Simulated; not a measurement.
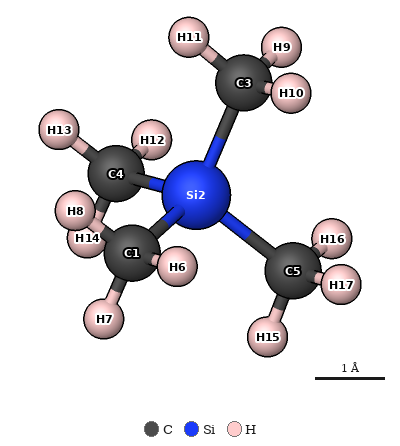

The structure as given in the input (ball-and-stick view, seen on its broad side; atoms are numbered from 1 in the order of the input).

## C$_{4}$H$_{12}$Si: geometry relaxation

The run: geometry relaxation of C$_{4}$H$_{12}$Si, SMILES C[Si](C)(C)C. Method and program: HF/3-21G, RHF.

The geometry comes from this level: PBE0-D4/def2-TZVP. Figures and captions count atoms from 1; the log counts them from 0 in places.

Input
```yaml
crystal:
  periodic: [false, false, false]
  atoms:
    - {symbol: C, position_ang: [-0.369270, 0.858680, -1.626320]}
    - {symbol: Si, position_ang: [-0.000040, 0.000030, 0.000050]}
    - {symbol: C, position_ang: [1.621840, 0.640630, 0.691330]}
    - {symbol: C, position_ang: [0.128820, -1.849550, -0.284830]}
    - {symbol: C, position_ang: [-1.381400, 0.350260, 1.219860]}
    - {symbol: H, position_ang: [-0.449460, 1.940930, -1.492250]}
    - {symbol: H, position_ang: [-1.311550, 0.505580, -2.054230]}
    - {symbol: H, position_ang: [0.420030, 0.671710, -2.359630]}
    - {symbol: H, position_ang: [1.865720, 0.155310, 1.640370]}
    - {symbol: H, position_ang: [1.576460, 1.718340, 0.870620]}
    - {symbol: H, position_ang: [2.447590, 0.452770, -0.000420]}
    - {symbol: H, position_ang: [0.343320, -2.378710, 0.647710]}
    - {symbol: H, position_ang: [0.928170, -2.085290, -0.992750]}
    - {symbol: H, position_ang: [-0.803640, -2.252680, -0.689400]}
    - {symbol: H, position_ang: [-2.341810, -0.012860, 0.843790]}
    - {symbol: H, position_ang: [-1.193700, -0.138250, 2.179960]}
    - {symbol: H, position_ang: [-1.481050, 1.423130, 1.406160]}
basis:
  gaussian:
    orbitals: 3-21G.json
hamiltonian:
  xc: hf
relax:
  f_tol: 0.002
output:
  orbitals: {seedname: orbitals}
```

Launch command:
```bash
dft run job.yaml --threads 1 --pin off --max-ram 3480MiB --events-out events.jsonl --progress --plain --runs-dir runs
```

What the program printed
```
The last accepted step is kept in runs//last_step.txt (removed where the run ends without a failure and the disk answers)
Functional definition: HF
  name "HF"
  exchange = exact_x
  correlation = 0
963 factors; integrals over basis functions are off by at most 5.1e-4 eV
mean field evaluation 1: about -12107.8125 eV, gradient 3.1e1 eV
mean field evaluation 2: about -12107.8045 eV, gradient 3.1e1 eV
mean field evaluation 4: about -12110.2368 eV, gradient 2.1e0 eV
mean field evaluation 8: about -12110.2510 eV, gradient 7.8e-5 eV
mean field -12110.25096625 eV, -445.0435143868 hartree, gradient 8.7e-5 eV, S^2 0.000000; 0 other end points of the search recorded, 0 dependent functions left out
the calculation of the forces begins
reference -12110.25096625 eV, -445.0435143868 hartree; 25, 25 occupied and 48, 48 virtual orbitals, 963 factors
relax step   1: F+E_penalty+E_count = -12110.25096625 eV  Δ(F+E_penalty+E_count) = +0.000e0 eV  max|allowed force component| = 1.024e0 eV/Å  Δτ_max = 0.0000 Å  (21 SCF iters, accepted)
these checks for a lower state are left out or cut short: starts, cluster_reference, orbital_swaps, neighbouring_geometries, increment
963 factors; integrals over basis functions are off by at most 5.1e-4 eV
mean field -12110.32262365 eV, -445.0461477476 hartree, gradient 3.5e-5 eV, S^2 0.000000; 0 other end points of the search recorded, 0 dependent functions left out
the calculation of the forces begins
reference -12110.32262365 eV, -445.0461477476 hartree; 25, 25 occupied and 48, 48 virtual orbitals, 963 factors
relax step   2: F+E_penalty+E_count = -12110.32262365 eV  Δ(F+E_penalty+E_count) = -7.166e-2 eV  max|allowed force component| = 4.477e-1 eV/Å  Δτ_max = 0.0303 Å  (19 SCF iters, accepted)
these checks for a lower state are left out or cut short: starts, cluster_reference, orbital_swaps, neighbouring_geometries, increment
963 factors; integrals over basis functions are off by at most 5.2e-4 eV
mean field evaluation 16: about -12110.3437 eV, gradient 7.0e-3 eV
mean field -12110.33435035 eV, -445.0465786960 hartree, gradient 3.4e-5 eV, S^2 0.000000; 0 other end points of the search recorded, 0 dependent functions left out
the calculation of the forces begins
reference -12110.33435035 eV, -445.0465786960 hartree; 25, 25 occupied and 48, 48 virtual orbitals, 963 factors
relax step   3: F+E_penalty+E_count = -12110.33435035 eV  Δ(F+E_penalty+E_count) = -1.173e-2 eV  max|allowed force component| = 4.766e-2 eV/Å  Δτ_max = 0.0151 Å  (19 SCF iters, accepted)
these checks for a lower state are left out or cut short: starts, cluster_reference, orbital_swaps, neighbouring_geometries, increment
963 factors; integrals over basis functions are off by at most 5.2e-4 eV
mean field -12110.33450232 eV, -445.0465842808 hartree, gradient 3.5e-5 eV, S^2 0.000000; 0 other end points of the search recorded, 0 dependent functions left out
the calculation of the forces begins
reference -12110.33450232 eV, -445.0465842808 hartree; 25, 25 occupied and 48, 48 virtual orbitals, 963 factors
relax step   4: F+E_penalty+E_count = -12110.33450232 eV  Δ(F+E_penalty+E_count) = -1.520e-4 eV  max|allowed force component| = 8.604e-4 eV/Å  Δτ_max = 0.0012 Å  (20 SCF iters, accepted)
963 factors; integrals over basis functions are off by at most 5.2e-4 eV
mean field evaluation 32: about -12110.0970 eV, gradient 9.4e0 eV
```

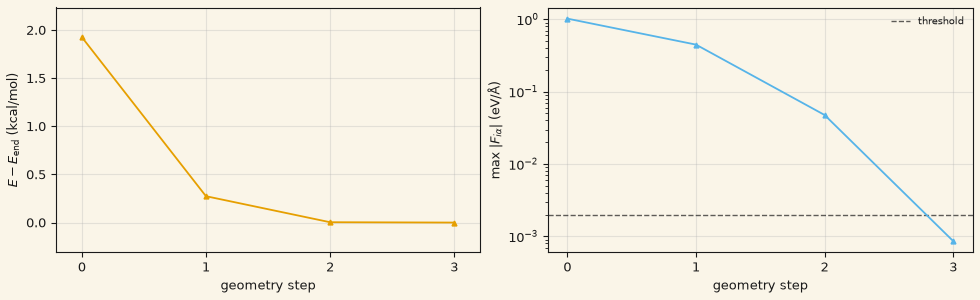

Progress of the relaxation, step by step (the first geometry is step 0 here and step 1 in the log).

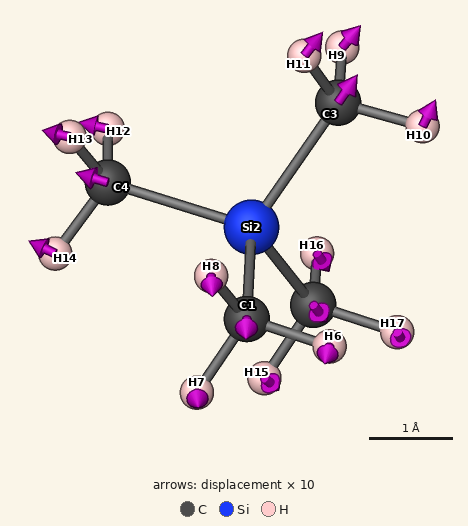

The starting structure with the displacements as pink arrows, magnified 10 times (ball-and-stick view, seen at a tilt). The two geometries are laid on each other by the best rigid fit. The largest moves after the best rigid fit, 0.043 Å, are those of C1, C3, C4 and C5. Largest moves by element: C 0.043 Å, H 0.038 Å. Si stays in place. Distances before and after: C1–Si2 1.876 → 1.919 Å, C1–H6 1.093 → 1.087 Å. The energy falls by 1.93 kcal/mol in 3 geometry steps. Largest force component: 1 eV/Å at the start, 0.00086 eV/Å at the end. (Atoms are counted from 1 in the order of the input.)

```
mean field -12110.33450232 eV, -445.0465842808 hartree, gradient 3.6e-5 eV, S^2 0.000000; 1 other end points of the search recorded, 0 dependent functions left out
the calculation of the forces begins
reference -12110.33450232 eV, -445.0465842808 hartree; 25, 25 occupied and 48, 48 virtual orbitals, 963 factors
Total energy: -12110.33450232 eV, -445.0465842808 hartree
Atom 0 at    -0.377733     0.878533    -1.663403 Å, force    -0.000126     0.000307    -0.000860 eV/Å
Atom 1 at     0.000011    -0.000004    -0.000010 Å, force    -0.000232     0.000141     0.000262 eV/Å
Atom 2 at     1.658940     0.655264     0.707076 Å, force     0.000837     0.000244     0.000311 eV/Å
Atom 3 at     0.131728    -1.891873    -0.291347 Å, force     0.000165    -0.000854    -0.000331 eV/Å
Atom 4 at    -1.412934     0.358086     1.247684 Å, force    -0.000683     0.000188     0.000672 eV/Å
Atom 5 at    -0.457185     1.953447    -1.526430 Å, force     0.000106    -0.000468     0.000446 eV/Å
Atom 6 at    -1.314255     0.525269    -2.086066 Å, force     0.000263    -0.000151     0.000424 eV/Å
Atom 7 at     0.408467     0.691279    -2.389582 Å, force    -0.000044    -0.000104     0.000407 eV/Å
Atom 8 at     1.897517     0.172271     1.650639 Å, force    -0.000446    -0.000015    -0.000298 eV/Å
Atom 9 at     1.611014     1.726440     0.882572 Å, force    -0.000383    -0.000359    -0.000284 eV/Å
Atom 10 at     2.477434     0.465677     0.018138 Å, force    -0.000448    -0.000157     0.000004 eV/Å
Atom 11 at     0.345259    -2.414546     0.636948 Å, force    -0.000056     0.000627    -0.000110 eV/Å
Atom 12 at     0.926454    -2.122671    -0.995374 Å, force    -0.000154     0.000344     0.000139 eV/Å
Atom 13 at    -0.796390    -2.289236    -0.692862 Å, force     0.000132     0.000527     0.000166 eV/Å
Atom 14 at    -2.365611    -0.003901     0.871010 Å, force     0.000494    -0.000010    -0.000222 eV/Å
Atom 15 at    -1.223371    -0.128738     2.200355 Å, force     0.000263    -0.000000    -0.000438 eV/Å
Atom 16 at    -1.509319     1.424734     1.430672 Å, force     0.000310    -0.000259    -0.000287 eV/Å
Dipole moment:     0.000017    -0.000010    -0.000019 e Å
```

Trajectory as extended XYZ (Å, eV, eV/Å), 4 frames, from step=1 to step=4
```
17
Properties=species:S:1:pos:R:3:forces:R:3 step=1 energy=-12110.25097
C    -0.3693    0.8587   -1.6263   -0.2044   0.4757  -0.9005
Si    0.0000    0.0000    0.0001    0.0003  -0.0001  -0.0001
C     1.6218    0.6406    0.6913    0.8977   0.3544   0.3828
C     0.1288   -1.8496   -0.2848    0.0711  -1.0238  -0.1578
C    -1.3814    0.3503    1.2199   -0.7647   0.1939   0.6749
H    -0.4495    1.9409   -1.4923    0.0096  -0.2225  -0.0665
H    -1.3115    0.5056   -2.0542    0.2022   0.0982   0.0591
H     0.4200    0.6717   -2.3596   -0.1848   0.0612   0.1276
H     1.8657    0.1553    1.6404   -0.0182   0.1231  -0.1966
H     1.5765    1.7183    0.8706    0.0467  -0.2262  -0.0247
H     2.4476    0.4528   -0.0004   -0.1480   0.0562   0.1701
H     0.3433   -2.3787    0.6477   -0.0449   0.0764  -0.2145
H     0.9282   -2.0853   -0.9928   -0.1758   0.0113   0.1519
H    -0.8036   -2.2527   -0.6894    0.2111   0.0484   0.0841
H    -2.3418   -0.0129    0.8438    0.1835   0.0889   0.1114
H    -1.1937   -0.1383    2.1800   -0.0729   0.1169  -0.1870
H    -1.4810    1.4231    1.4062   -0.0087  -0.2320  -0.0142
17
Properties=species:S:1:pos:R:3:forces:R:3 step=2 energy=-12110.32262
C    -0.3745    0.8710   -1.6494   -0.0893   0.2077  -0.3940
Si    0.0000    0.0000    0.0000   -0.0002   0.0001   0.0004
C     1.6449    0.6498    0.7011    0.3927   0.1549   0.1674
C     0.1306   -1.8759   -0.2888    0.0313  -0.4477  -0.0694
C    -1.4010    0.3551    1.2371   -0.3344   0.0849   0.2953
H    -0.4554    1.9488   -1.5207    0.0106  -0.0571   0.0294
H    -1.3118    0.5225   -2.0793    0.0418  -0.0053   0.0495
H     0.4088    0.6879   -2.3827   -0.0208  -0.0111   0.0606
H     1.8916    0.1698    1.6464   -0.0429   0.0042  -0.0488
H     1.6046    1.7226    0.8807   -0.0324  -0.0523  -0.0211
H     2.4702    0.4644    0.0160   -0.0638  -0.0067   0.0105
H     0.3443   -2.4070    0.6370   -0.0104   0.0580  -0.0276
H     0.9252   -2.1154   -0.9932   -0.0316   0.0472   0.0315
H    -0.7956   -2.2818   -0.6915    0.0309   0.0534   0.0206
H    -2.3593   -0.0047    0.8669    0.0637   0.0057  -0.0120
H    -1.2184   -0.1293    2.1946    0.0222   0.0102  -0.0602
H    -1.5040    1.4222    1.4258    0.0325  -0.0461  -0.0323
17
Properties=species:S:1:pos:R:3:forces:R:3 step=3 energy=-12110.33435
C    -0.3775    0.8779   -1.6624   -0.0096   0.0223  -0.0418
Si    0.0000    0.0000    0.0000    0.0002  -0.0001  -0.0002
C     1.6579    0.6549    0.7067    0.0417   0.0165   0.0178
C     0.1317   -1.8907   -0.2912    0.0032  -0.0477  -0.0072
C    -1.4121    0.3579    1.2470   -0.0355   0.0089   0.0313
H    -0.4571    1.9532   -1.5272    0.0021  -0.0039   0.0101
H    -1.3140    0.5258   -2.0864    0.0011  -0.0057   0.0095
H     0.4079    0.6915   -2.3899    0.0033  -0.0055   0.0092
H     1.8982    0.1725    1.6503   -0.0097  -0.0045  -0.0030
H     1.6115    1.7261    0.8831   -0.0100  -0.0026  -0.0041
H     2.4776    0.4663    0.0186   -0.0090  -0.0043  -0.0051
H     0.3451   -2.4150    0.6364   -0.0005   0.0106   0.0029
H     0.9262   -2.1233   -0.9951    0.0001   0.0112   0.0009
H    -0.7958   -2.2897   -0.6929   -0.0020   0.0108   0.0013
H    -2.3657   -0.0036    0.8717    0.0073  -0.0026  -0.0080
H    -1.2240   -0.1283    2.2004    0.0087  -0.0028  -0.0063
H    -1.5098    1.4244    1.4310    0.0084  -0.0008  -0.0073
17
Properties=species:S:1:pos:R:3:forces:R:3 step=4 energy=-12110.33450
C    -0.3777    0.8785   -1.6634   -0.0001   0.0003  -0.0009
Si    0.0000    0.0000    0.0000   -0.0002   0.0001   0.0003
C     1.6589    0.6553    0.7071    0.0008   0.0002   0.0003
C     0.1317   -1.8919   -0.2913    0.0002  -0.0009  -0.0003
C    -1.4129    0.3581    1.2477   -0.0007   0.0002   0.0007
H    -0.4572    1.9534   -1.5264    0.0001  -0.0005   0.0004
H    -1.3143    0.5253   -2.0861    0.0003  -0.0002   0.0004
H     0.4085    0.6913   -2.3896    0.0000  -0.0001   0.0004
H     1.8975    0.1723    1.6506   -0.0004   0.0000  -0.0003
H     1.6110    1.7264    0.8826   -0.0004  -0.0004  -0.0003
H     2.4774    0.4657    0.0181   -0.0004  -0.0002   0.0000
H     0.3453   -2.4145    0.6369   -0.0001   0.0006  -0.0001
H     0.9265   -2.1227   -0.9954   -0.0002   0.0003   0.0001
H    -0.7964   -2.2892   -0.6929    0.0001   0.0005   0.0002
H    -2.3656   -0.0039    0.8710    0.0005   0.0000  -0.0002
H    -1.2234   -0.1287    2.2004    0.0003   0.0000  -0.0004
H    -1.5093    1.4247    1.4307    0.0003  -0.0003  -0.0003
```

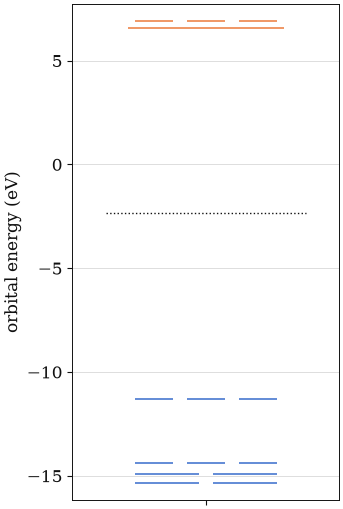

Orbital energies near the frontier; the dotted line parts filled from empty levels, and levels within 0.02 eV of each other stand side by side. Highest filled −11.28 eV, lowest empty 6.58 eV, 17.86 eV apart.

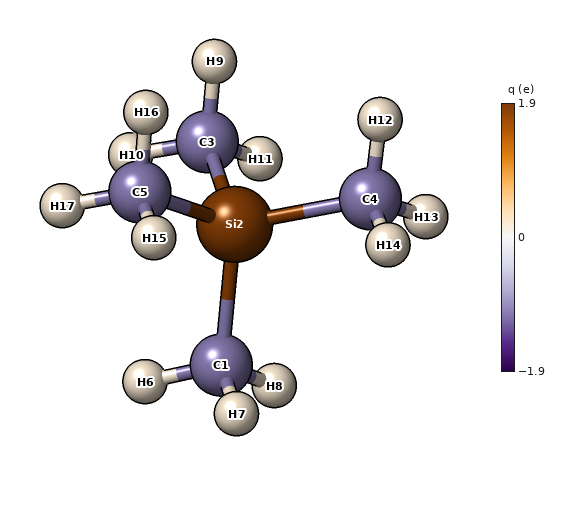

Mulliken charges, as the colour of each atom (ball-and-stick view, seen at a tilt; atoms are numbered from 1 in the order of the input). By element: C −1.08, Si +1.84 and H +0.21 e.

Results in brief

```json
{"quantity": "outcome", "value": "converged"}
{"quantity": "total energy", "value": "−445.046584 hartree"}
{"quantity": "basis functions", "value": "73"}
{"quantity": "largest force", "value": "0.001 eV/Å"}
{"quantity": "SCF solution under orbital rotations", "value": "stable"}
{"quantity": "HOMO", "value": "−11.28 eV"}
{"quantity": "LUMO", "value": "6.58 eV"}
{"quantity": "dipole moment", "value": "0.00 D"}
{"quantity": "hardware", "value": "1 thread of Arm Neoverse V2, 24 GiB of memory available, shared host"}
{"quantity": "wall time", "value": "5.7 s"}
{"quantity": "peak memory", "value": "0.14 GiB"}
```
